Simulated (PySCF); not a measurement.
# C2H11BP2: magnetic properties

Wanted: magnetic properties for C2H11BP2 (`[BH3-][P@@H+](C)CP`).

Computed with PySCF 2.14.0 and routines of our own; the level stands in each step. Atoms count from 0.

## Step 1: The system as given

16 atoms, charge 0, multiplicity 1; geometry from: GFN2-xTB.

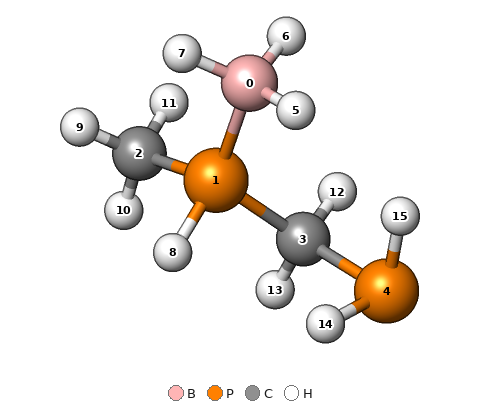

The starting geometry (boron pink, phosphorus orange, carbon grey, hydrogen white).

## Step 2: Magnetic properties: GIAO CAM-B3LYP/pcSseg-1

What the job is given:

```
{"job": {"kind": "mag", "xc": "CAM-B3LYP", "basis": "pcSseg-1", "isotopologues": 2}, "charge": 0, "multiplicity": 1}
B     -0.712621     1.720575     0.477050
P     -0.286584    -0.139350     0.370056
C     -1.652623    -1.206707    -0.219003
C      1.093901    -0.645659    -0.742765
P      2.746505     0.079874    -0.265412
H      0.236053     2.281674     0.926670
H     -0.940391     2.003111    -0.662605
H     -1.673949     1.774903     1.178081
H      0.086924    -0.852495     1.514002
H     -2.490773    -1.108990     0.469211
H     -1.354103    -2.251429    -0.289464
H     -1.969568    -0.847051    -1.197876
H      0.857923    -0.296971    -1.754371
H      1.184038    -1.736357    -0.776605
H      2.593233    -0.149492     1.106907
H      2.274438     1.383307    -0.145286
```

Method: GIAO CAM-B3LYP/pcSseg-1 magnetisability, rotational g tensor and spin-rotation constants, non-relativistic, gas phase.

The run is started by

```sh
$ OMP_NUM_THREADS=1 python excited_run.py task.json out
```

One launch serves the whole session: the jobs run in the order shown.

What it wrote:

```text
coarse grid: 13328 points
cycle   1  E = -790.1884035422  dE =  3.213e-01  |g| = 3.699e-01  |ddm| = 3.325e+00
cycle   2  E = -790.2158072965  dE = -2.740e-02  |g| = 2.524e-01  |ddm| = 7.900e-01
cycle   3  E = -790.2344705188  dE = -1.866e-02  |g| = 2.554e-02  |ddm| = 3.053e-01
cycle   4  E = -790.2346528214  dE = -1.823e-04  |g| = 9.579e-03  |ddm| = 4.262e-02
cycle   5  E = -790.2346764622  dE = -2.364e-05  |g| = 3.064e-03  |ddm| = 1.281e-02
cycle   6  E = -790.2346790652  dE = -2.603e-06  |g| = 6.751e-04  |ddm| = 3.612e-03
final grid: 116568 points
cycle   7  E = -790.2685045290  dE = -1.954e-05  |g| = 2.795e-03  |ddm| = 1.320e-02
cycle   8  E = -790.2685048336  dE = -3.046e-07  |g| = 2.588e-03  |ddm| = 4.439e-03
cycle   9  E = -790.2685064971  dE = -1.663e-06  |g| = 2.544e-04  |ddm| = 2.162e-03
cycle  10  E = -790.2685065127  dE = -1.567e-08  |g| = 9.633e-05  |ddm| = 3.791e-04
cycle  11  E = -790.2685065151  dE = -2.392e-09  |g| = 2.357e-05  |ddm| = 1.286e-04
cycle  12  E = -790.2685065153  dE = -1.528e-10  |g| = 5.555e-06  |ddm| = 3.148e-05
converged SCF energy = -790.2685065153

Magnetisability tensor (1e-30 J/T^2)
    -1420.72      -35.77      -29.42
      -35.77    -1379.82       -6.79
      -29.42       -6.79    -1378.00
isotropic -1392.85   principal values   -1452.75  -1372.08  -1353.72
isotropic susceptibility -83.879 1e-6 cm^3/mol

Inertial axes            a          b          c
rot. const./GHz      4.8707     1.6496     1.3387
chi total           -85.368    -83.214    -83.056
chi diamagnetic    -385.110   -822.002  -1005.858
chi paramagnetic    299.741    738.788    922.802
quadrupole/D A       -1.120     -5.648      6.768
g nuclear            0.6639     0.5655     0.5699
g electronic        -0.6859    -0.5726    -0.5803
g total             -0.0220    -0.0071    -0.0104

Spin-rotation constants (kHz, H = +C I.J)
atom  isotope        aa         bb         cc
  0    11B        0.533      0.192      0.127
  1    31P        7.622      2.443      2.183
  4    31P        5.235      2.081      1.561
  5     1H       -0.175     -0.079     -0.125
  6     1H       -0.515     -0.152      0.011
  7     1H       -0.080     -0.132     -0.118
  8     1H       -0.497     -0.174      0.062
  9     1H       -0.062     -0.178     -0.119
 10     1H       -0.518      0.007     -0.148
 11     1H       -0.514     -0.203      0.023
 12     1H       -0.533     -0.209      0.025
 13     1H       -0.543      0.011     -0.145
 14     1H       -0.479     -0.190      0.029
 15     1H       -0.461      0.029     -0.126
  2    13C*       0.637      0.213      0.200
  3    13C*       0.676      0.225      0.186
* in the singly substituted isotopologue

Isotopologues: g along a, b, c
2H    at 5,6,7,8,9,10,1    -0.0162    -0.0061    -0.0090
10B   at 0                 -0.0233    -0.0070    -0.0106
```

Run time: 26 s. Hardware: 1 thread of Arm Neoverse V2, shared host; peak memory 0.79 GiB.

From this job:

| quantity | value |
| --- | --- |
| magnetisability | -1393·10⁻³⁰ J/T² |
| molar susceptibility | -83.9·10⁻⁶ cm³/mol |
| rotational g (a, b, c) | -0.0220, -0.0071, -0.0104 |

Orbitals, density, ELF and potential are computed afterwards from the orbital file.

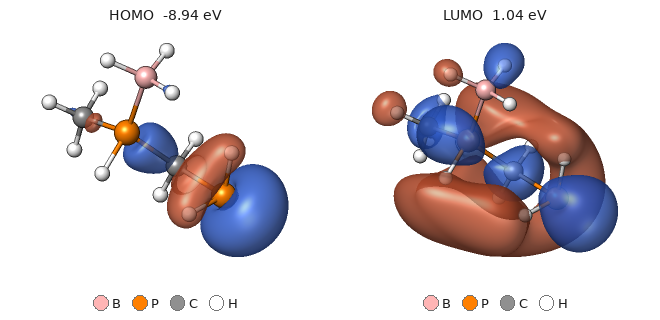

Frontier orbitals at CAM-B3LYP/pcSseg-1; each surface holds 70 % of the orbital's density, blue and red mark the sign.

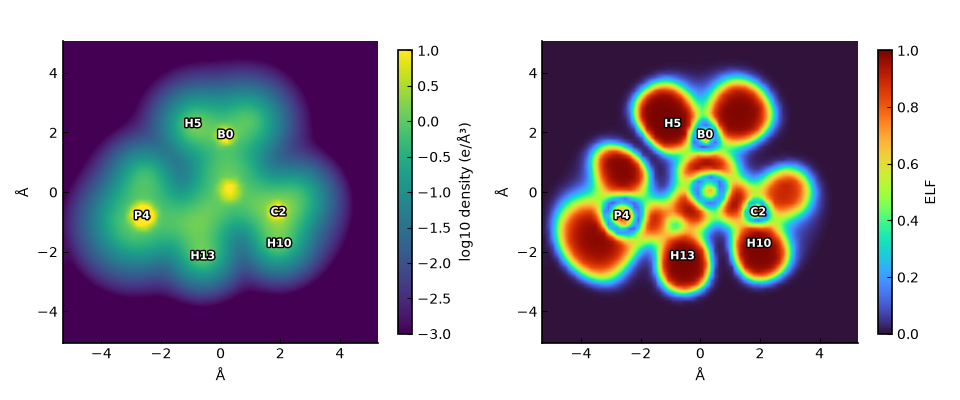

Density (left) and ELF (right) in a plane through or near 6 of the atoms.

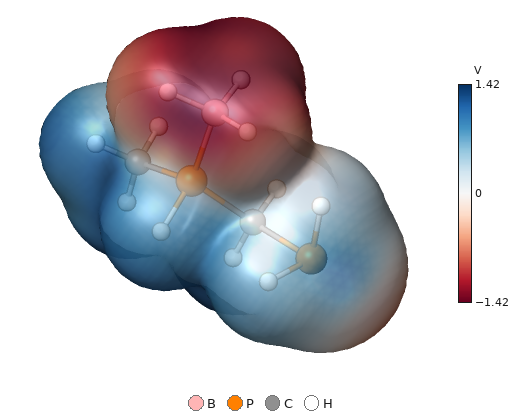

The potential that a unit positive charge feels on the 0.002 e/bohr³ surface, from -1.38 to 1.42 V.

## Step 3: Magnetic properties: common gauge origin wB97X-D/6-31G

The job, as its differences from that of step 2:

```diff
@@ -1,2 +1,2 @@
-{"job": {"kind": "mag", "xc": "CAM-B3LYP", "basis": "pcSseg-1", "isotopologues": 2}, "charge": 0, "multiplicity": 1}
+{"job": {"kind": "mag", "xc": "wB97X-D", "basis": "6-31G", "scf": {"conv": 1e-11}, "gauge": [0, 0, 0]}, "charge": 0, "multiplicity": 1}
 B     -0.712621     1.720575     0.477050
```

Method: common gauge origin wB97X-D/6-31G magnetisability, rotational g tensor and spin-rotation constants, non-relativistic, gas phase.

What it wrote:

```text
final grid: 116568 points
cycle   1  E = -790.1421773229  dE =  4.507e-01  |g| = 3.174e-01  |ddm| = 3.341e+00
cycle   2  E = -790.1749853164  dE = -3.281e-02  |g| = 1.548e-01  |ddm| = 8.727e-01
cycle   3  E = -790.1833303109  dE = -8.345e-03  |g| = 2.359e-02  |ddm| = 2.618e-01
cycle   4  E = -790.1835115541  dE = -1.812e-04  |g| = 1.143e-02  |ddm| = 4.969e-02
cycle   5  E = -790.1835487408  dE = -3.719e-05  |g| = 1.804e-03  |ddm| = 1.442e-02
cycle   6  E = -790.1835503180  dE = -1.577e-06  |g| = 4.754e-04  |ddm| = 5.383e-03
cycle   7  E = -790.1835504019  dE = -8.393e-08  |g| = 1.860e-04  |ddm| = 1.174e-03
cycle   8  E = -790.1835504155  dE = -1.356e-08  |g| = 2.428e-05  |ddm| = 4.490e-04
cycle   9  E = -790.1835504159  dE = -4.427e-10  |g| = 5.899e-06  |ddm| = 1.101e-04
cycle  10  E = -790.1835504159  dE = -2.433e-11  |g| = 1.691e-06  |ddm| = 2.350e-05
cycle  11  E = -790.1835504159  dE = -6.821e-13  |g| = 4.838e-07  |ddm| = 6.472e-06
converged SCF energy = -790.1835504159

Magnetisability tensor (1e-30 J/T^2)
    -3802.11      665.71     -696.33
      665.71    -9141.89      380.72
     -696.33      380.72   -10073.39
isotropic -7672.46   principal values  -10329.86  -9032.33  -3655.20
isotropic susceptibility -462.047 1e-6 cm^3/mol

Inertial axes            a          b          c
rot. const./GHz      4.8707     1.6496     1.3387
chi total          -220.947   -543.331   -621.862
chi diamagnetic    -383.291   -821.665  -1005.268
chi paramagnetic    162.344    278.334    383.406
quadrupole/D A       -2.655     -4.667      7.322
g nuclear            0.6639     0.5655     0.5699
g electronic        -0.3715    -0.2157    -0.2411
g total              0.2924     0.3498     0.3288

Spin-rotation constants (kHz, H = +C I.J)
atom  isotope        aa         bb         cc
  0    11B        0.241      0.008      0.005
  1    31P        5.585      1.766      1.541
  4    31P        4.863      2.684      2.078
  5     1H        0.559     -0.721     -0.397
  6     1H       -0.714     -0.287     -0.233
  7     1H        0.074      0.138      0.208
  8     1H       -0.273     -0.519     -0.561
  9     1H       -0.855      0.862      0.554
 10     1H        0.925     -0.351      0.006
 11     1H       -0.645      0.004      0.072
 12     1H       -0.312     -0.777     -0.658
 13     1H        0.285     -0.779     -0.407
 14     1H       -0.565     -0.819     -0.546
 15     1H       -0.783     -0.772     -0.801
  2    13C*       0.236      0.094      0.084
  3    13C*       0.150     -0.238     -0.211
* in the singly substituted isotopologue
```

Run time: 3.6 s. Hardware: 1 thread of Arm Neoverse V2, shared host; peak memory 0.51 GiB.

The run ended normally, but its values are not to be used for the molecule: a common gauge origin replaces GIAOs, so the magnetic properties depend on where the origin lies.

## Step 4: Magnetic properties: GIAO LC-wPBE/pcSseg-0 in acetone

The job, as its differences from that of step 3:

```diff
@@ -1,2 +1,2 @@
-{"job": {"kind": "mag", "xc": "wB97X-D", "basis": "6-31G", "scf": {"conv": 1e-11}, "gauge": [0, 0, 0]}, "charge": 0, "multiplicity": 1}
+{"job": {"kind": "mag", "xc": "LC-wPBE", "basis": "pcSseg-0", "solvent": "acetone"}, "charge": 0, "multiplicity": 1}
 B     -0.712621     1.720575     0.477050
```

Method: GIAO LC-wPBE/pcSseg-0 magnetisability, non-relativistic, IEF-PCM acetone.

What it wrote:

```text
coarse grid: 13328 points
cycle   1  E = -788.9277202678  dE =  4.025e-01  |g| = 3.086e-01  |ddm| = 3.656e+00
cycle   2  E = -788.9604754378  dE = -3.276e-02  |g| = 1.359e-01  |ddm| = 8.914e-01
cycle   3  E = -788.9655392348  dE = -5.064e-03  |g| = 3.089e-02  |ddm| = 2.181e-01
cycle   4  E = -788.9658917473  dE = -3.525e-04  |g| = 1.289e-02  |ddm| = 7.219e-02
cycle   5  E = -788.9659392145  dE = -4.747e-05  |g| = 1.870e-03  |ddm| = 1.888e-02
cycle   6  E = -788.9659418822  dE = -2.668e-06  |g| = 3.785e-04  |ddm| = 8.464e-03
final grid: 116568 points
cycle   7  E = -789.0544745801  dE = -2.966e-05  |g| = 3.438e-03  |ddm| = 3.184e-02
cycle   8  E = -789.0544768826  dE = -2.303e-06  |g| = 1.975e-03  |ddm| = 5.889e-03
cycle   9  E = -789.0544778559  dE = -9.733e-07  |g| = 2.780e-04  |ddm| = 2.302e-03
cycle  10  E = -789.0544778920  dE = -3.614e-08  |g| = 1.326e-04  |ddm| = 7.580e-04
cycle  11  E = -789.0544778990  dE = -6.973e-09  |g| = 2.059e-05  |ddm| = 3.351e-04
cycle  12  E = -789.0544778993  dE = -2.465e-10  |g| = 9.047e-06  |ddm| = 6.803e-05
converged SCF energy = -789.0544778993

Magnetisability tensor (1e-30 J/T^2)
    -1589.41      -43.42      -25.09
      -43.42    -1526.51      -17.84
      -25.09      -17.84    -1519.04
isotropic -1544.98   principal values   -1620.71  -1512.25  -1502.00
isotropic susceptibility -93.041 1e-6 cm^3/mol

Inertial axes            a          b          c
rot. const./GHz      4.8707     1.6496     1.3387
chi total           -95.609    -92.407    -91.108
chi diamagnetic    -387.141   -825.795  -1011.857
chi paramagnetic    291.533    733.389    920.749
quadrupole/D A       -4.363     -5.900     10.263
```

It took 8.2 s on 1 thread of Arm Neoverse V2, shared host; peak memory 0.6 GiB.

Key values:

| quantity | value |
| --- | --- |
| magnetisability | -1545·10⁻³⁰ J/T² |
| molar susceptibility | -93.0·10⁻⁶ cm³/mol |

## Step 5: Outcome

| quantity | value |
| --- | --- |
| magnetisability (step 2, GIAO CAM-B3LYP/pcSseg-1) | -1393·10⁻³⁰ J/T² |
| molar susceptibility (step 2, GIAO CAM-B3LYP/pcSseg-1) | -83.9·10⁻⁶ cm³/mol |
| rotational g (a, b, c) (step 2, GIAO CAM-B3LYP/pcSseg-1) | -0.0220, -0.0071, -0.0104 |
| surface potential, least and greatest | -1.38 V and 1.42 V |
| runs | 0 failed, 1 ended on unsound input |

The values above hold for this geometry and these levels alone. Vibrational averaging and real surroundings are missing from these values.
